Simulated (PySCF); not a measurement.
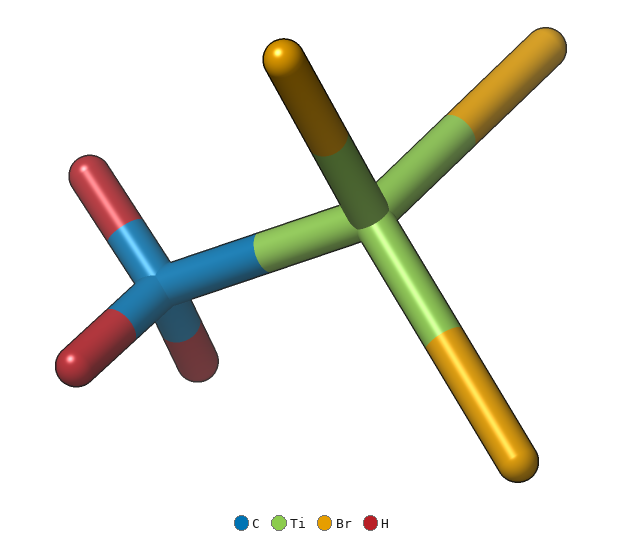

A stick model of a molecule.

The species is neutral and a spin singlet. The computed structure is the end point of a GFN2-xTB optimisation. No frequency run is at hand to confirm it as a minimum.

> What is the molecular formula?

CH3Br3Ti, 8 atoms: 1 carbon, 3 hydrogen, 3 bromine and 1 titanium.

> How many atoms are distinct by symmetry?

4: 1 C, 1 Ti, 3 Br, 3 H.

> Count the bonded pairs by element.

3 Br–Ti, 3 C–H, 1 C–Ti.

> What is the point group of this geometry?

C3v.

> What is its SMILES?

[CH3][Ti]([Br])([Br])[Br]

More results for the same structure follow; atom numbers are the same in all pictures, views and colours differ.

## Geometry

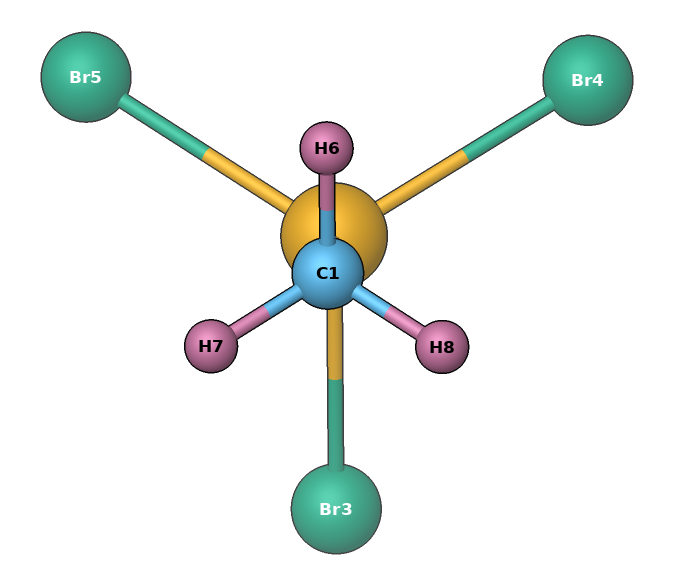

Ti2 lies behind C1. The molecule seen nearly along the C1–Ti2 bond, C1 in front. Distant atoms are faded towards the background colour. No frequency run is at hand to confirm it as a minimum.

> What is the torsion angle H6–C1–Ti2–Br3? The sign is positive where the front bond must turn clockwise to cover the back bond.

180°, antiperiplanar (anti). The bonds about C1–Ti2 are staggered.

## Bond orders

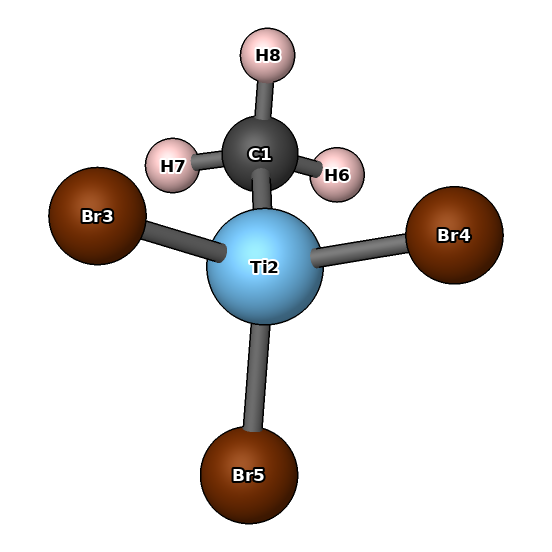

The thickness of each stick grows with its Mayer bond order. No frequency run is at hand to confirm it as a minimum. Level of theory: PBE0/pcSseg-1 (PySCF 2.14.0).

> Which bond has the lowest Mayer bond order?

C1–H6 and C1–H7 and C1–H8, 0.91, at 1.104 Å.

List the Mayer bond orders of C1–Ti2, C1–H6, Ti2–Br3 (one bond of each equivalent set).

```json
{"bond": "C1–Ti2", "Mayer order": "1.09", "length (Å)": "2.045"}
{"bond": "C1–H6", "Mayer order": "0.91", "length (Å)": "1.104"}
{"bond": "Ti2–Br3", "Mayer order": "1.12", "length (Å)": "2.362"}
```

## Quadrupole coupling

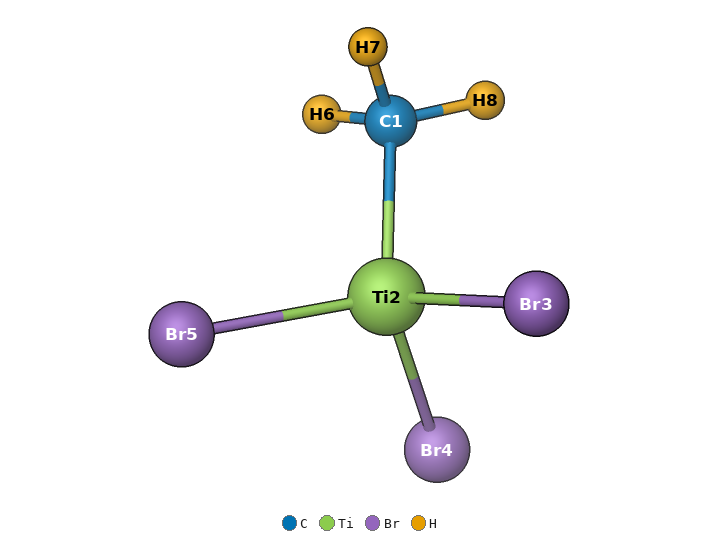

No frequency run is at hand to confirm it as a minimum. Electric field gradients from the ground-state density, PBE0/pcSseg-1 (PySCF 2.14.0), non-relativistic apart from any core potentials.

Give the largest field-gradient component, the quadrupole coupling constant and the asymmetry for 79Br at Br3 (Q = 313 mb), 2H at H6 (Q = 2.86 mb).

```json
{"atom": "Br3", "V_zz (a.u.)": "1.524", "e²qQ/h (MHz)": "112.1", "η": "0.02"}
{"atom": "H6", "V_zz (a.u.)": "0.295", "e²qQ/h (MHz)": "0.198", "η": "0.02"}
```

## Electronic properties

No frequency run is at hand to confirm it as a minimum. Method: PBE0/pcSseg-1, gas phase (PySCF 2.14.0).

What does the calculation give?

- dipole moment: 1.88 D
- HOMO energy (Kohn–Sham orbital): −8.58 eV
- LUMO energy (Kohn–Sham orbital): −3.57 eV
- HOMO–LUMO gap: 5.01 eV

The geometry is semi-empirical. Around Br, Ti such bond lengths and angles can be off by a tenth of an ångström or more and by several degrees, and values that hang on the shape move with them.

Cost: the PBE0/pcSseg-1 NMR shielding run behind this (8 atoms in its input) took 31 s on one thread (processor not recorded).
